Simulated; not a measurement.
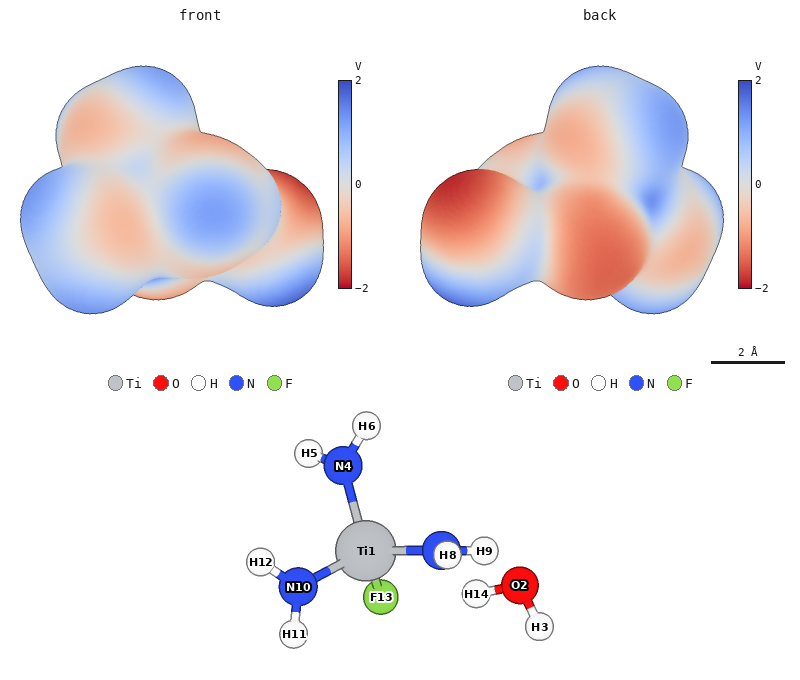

*FH₆N₃Ti···H₂O. The electrostatic potential painted on the density surface at 0.001 e/bohr³, seen from the front and from behind; red is negative and blue positive. The bare structure is drawn below in the same view.*

The calculation used RHF/def2-SVP.

```yaml
atoms:
  - { symbol: Ti, position_ang: [0.1149, -0.6379, -0.4391] }
  - { symbol: O, position_ang: [0.1059, 0.7836, 2.9573] }
  - { symbol: H, position_ang: [-0.6319, 0.6504, 3.5326] }
  - { symbol: N, position_ang: [1.7434, -0.1819, -1.2264] }
  - { symbol: H, position_ang: [2.5101, -0.8225, -1.3389] }
  - { symbol: H, position_ang: [2.0220, 0.7441, -1.4945] }
  - { symbol: N, position_ang: [-0.8615, 0.9047, -0.1319] }
  - { symbol: H, position_ang: [-1.6152, 1.2964, -0.6646] }
  - { symbol: H, position_ang: [-0.7216, 1.3990, 0.7362] }
  - { symbol: N, position_ang: [-0.7986, -1.7515, -1.6274] }
  - { symbol: H, position_ang: [-1.6188, -2.2830, -1.3931] }
  - { symbol: H, position_ang: [-0.5282, -1.9300, -2.5773] }
  - { symbol: F, position_ang: [0.3612, -1.4487, 1.1414] }
  - { symbol: H, position_ang: [0.3273, -0.0824, 2.6369] }
```

Describe the electrostatic potential map.

The most negative region (about −1.8 V) lies over O2, the most positive (about +1.6 V) over H3. O2 is a likely acceptor of a hydrogen bond.

Time and hardware: a run of the calculation behind this (14 atoms in its input) took 75 s of wall time on 4 threads of Intel Xeon Platinum 8259CL (Skylake/Cascade Lake), with a peak memory of 0.43 GiB. Command: `dft run input.yaml --threads 4 --pin off --max-ram 5120MiB --backend cpu --events-out ev --progress --plain --runs-dir out`. The host was shared with other jobs. The program was a development build.
